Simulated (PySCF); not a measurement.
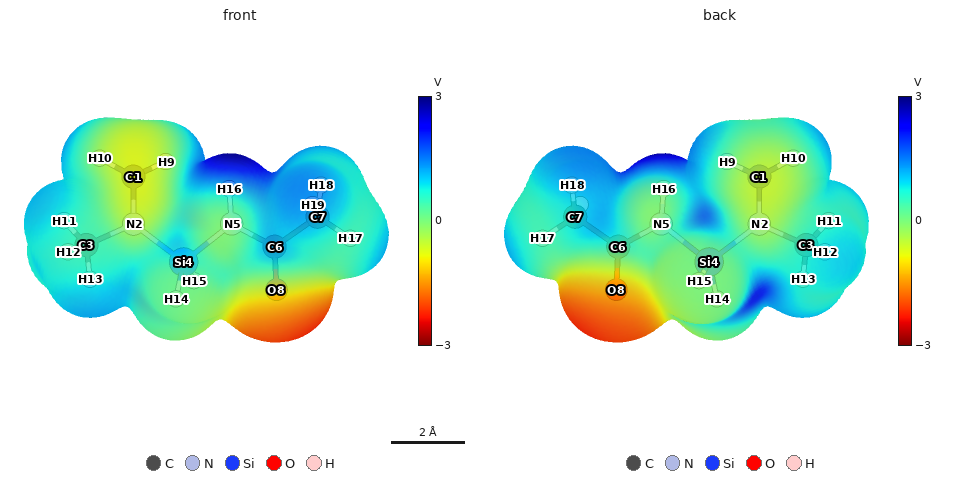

Figure. C$_{4}$H$_{11}$N$_{2}$OSi (SMILES [CH2]N(C)[SiH2]NC(C)=O) (doublet). The molecular electrostatic potential painted on the density surface at 0.004 e/bohr³, seen from the front and from behind; red is negative and blue positive.

Geometry: GFN2-xTB.

The calculation used UKS B3LYP, pcH-1 on C H N O Si, non-relativistic, mean-field spin-orbit, GIAO (PySCF 2.14.0, density-fitted response routines).

```tsv
atom	x (Å)	y (Å)	z (Å)
C	-2.0504	1.0920	-0.0459
N	-1.6968	-0.2217	-0.2208
C	-2.7962	-1.1484	-0.3037
Si	-0.1057	-0.7603	-0.6646
N	0.9504	0.3191	0.2190
C	2.2581	0.0354	0.0698
C	3.2351	0.8961	0.8318
O	2.5806	-0.8880	-0.6521
H	-1.3193	1.8531	-0.2210
H	-3.0877	1.3474	0.0307
H	-3.5148	-0.9534	0.4942
H	-3.3140	-1.0563	-1.2632
H	-2.4299	-2.1667	-0.2102
H	0.0153	-2.1221	-0.1636
H	0.1904	-0.5965	-2.0911
H	0.6633	1.0648	0.8312
H	4.2520	0.6274	0.5612
H	3.0641	1.9473	0.6088
H	3.0958	0.7400	1.9000
```

Question: Where is the surface potential most negative and most positive?

Answer: The most negative region (about −2.2 V) lies over O8, the most positive (about +2.8 V) over H16. O8 is a likely acceptor of a hydrogen bond.

Time and hardware: the PySCF run behind this (19 atoms in its input) took 3.1 min (wall time) on one thread of Arm Neoverse N1, with a peak memory of 1.1 GiB. The host was shared with other jobs, which can slow a run.
